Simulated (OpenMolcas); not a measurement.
**Excited-state calculation, with input and output: SiF3**

- system: SiF3, multiplicity 2
- method: CASPT2/cc-pVTZ (OpenMolcas 26.06)

The run did not end well. The geometry comes from this level: PBE0-D4/def2-TZVP.

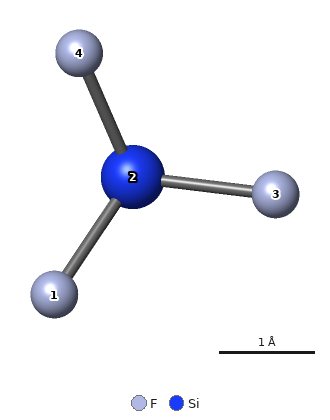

**Figure 1.** The input geometry (ball-and-stick view, seen on its broad side; atoms are numbered from 1 in the order of the input). Bond lengths as drawn: F–Si 1.58 Å.

**The input**
```
&GATEWAY
BasisSet
F.cc-pVTZ....
F1 0.784850 -0.507040 1.151700 angstrom
F3 -0.994260 -0.892250 -0.644340 angstrom
F4 0.492160 1.186230 -0.741640 angstrom
End of Basis
BasisSet
Si.cc-pVTZ....
Si2 -0.282750 0.213060 0.234280 angstrom
End of Basis
RICD
&SEWARD
&RASSCF
FileOrb=$CurrDir/step2.RasOrb
Spin=2
Nactel=9 0 0
Inactive=16
Ras2=9
CIRoot=5 5 1
OrbListing=Nothing
&CASPT2
Multistate=all
```

Hardware: 1 thread of Intel Xeon (Granite Rapids), 64 GiB of memory available, shared host.

Run as:
```bash
export MOLCAS_MEM=2
pymolcas step6.inp > step6.log
```

**What the program printed**
```
--- Start Module: gateway ---

                                              &GATEWAY

                       available to each process: 2.0 MB of memory, 1 thread

---------------------------------------------------------------------------------------------
  Nr.	 Label		Type		Offset		Length	   Atime	  Address
---------------------------------------------------------------------------------------------
  1	FILETABL    	CHAR	-32225263047256	       26929           5	[0x55557c8f00b0]
  2	DBSC        	CHAR	    -297833208	     1456001          58	[0x72a47229c010]
---------------------------------------------------------------------------------------------
Maximal available memory for Molcas = 517070
 ?mma_allo_?D: error: out-of-memory
 label: Shells
  available (kB):          517
  required  (kB):          792

--- Stop Module: gateway /rc=-6 ---

.########################.
.# Non-zero return code #.
.########################.

    Timing: Wall=0.03 User=0.02 System=0.01
```

**Outcome**

```csv
quantity,value
outcome,ended with an error
peak memory,0.083 GiB
```

**What went wrong**

Some settings of this run were drawn to be unusual or wrong (mem set to 2 (from default)). The run ended with an error.

The OpenMolcas run behind this (4 atoms in its input) lasted 0.18 s of wall time on one thread of Intel Xeon 6975P-C (Granite Rapids). The machine was shared with other jobs, which can slow a run.
